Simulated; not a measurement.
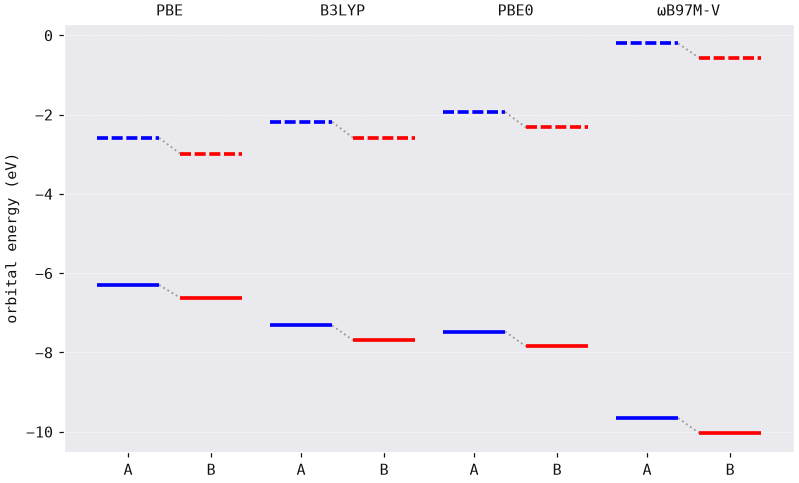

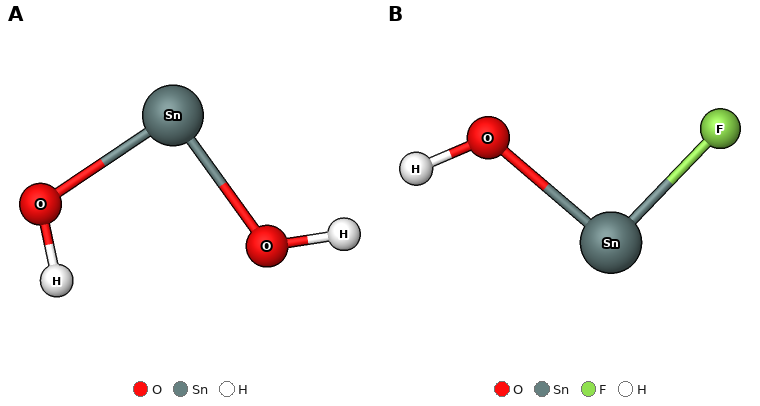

One change: A, SnH₂O₂ (SMILES [OH][Sn][OH]), becomes B, SnHOF (SMILES [OH][Sn][F]). OH on Sn is replaced by F. HOMO (solid) and LUMO (dashed) computed in def2-TZVPP at PBE0-D4/def2-TZVP geometries, both minima by their frequencies, gas phase.

> What does the change do to HOMO and LUMO?

PBE: the HOMO falls by 0.32 eV, the LUMO falls by 0.39 eV, and the separation goes from 3.71 to 3.64 eV. B3LYP: the HOMO falls by 0.37 eV, the LUMO falls by 0.40 eV, and the separation goes from 5.14 to 5.11 eV. PBE0: the HOMO falls by 0.37 eV, the LUMO falls by 0.39 eV, and the separation goes from 5.54 to 5.52 eV. ωB97M-V: the HOMO falls by 0.38 eV, the LUMO falls by 0.36 eV, and the separation goes from 9.45 to 9.47 eV.

> Do the functionals agree on the effect?

They agree on the direction for both levels; the HOMO shift lies between −0.38 and −0.32 eV and the LUMO shift between −0.40 and −0.36 eV, while the separations themselves differ by up to 5.8 eV between functionals.

Note: core potentials past krypton; spin-orbit coupling is left out, and with Sn it can shift these values.
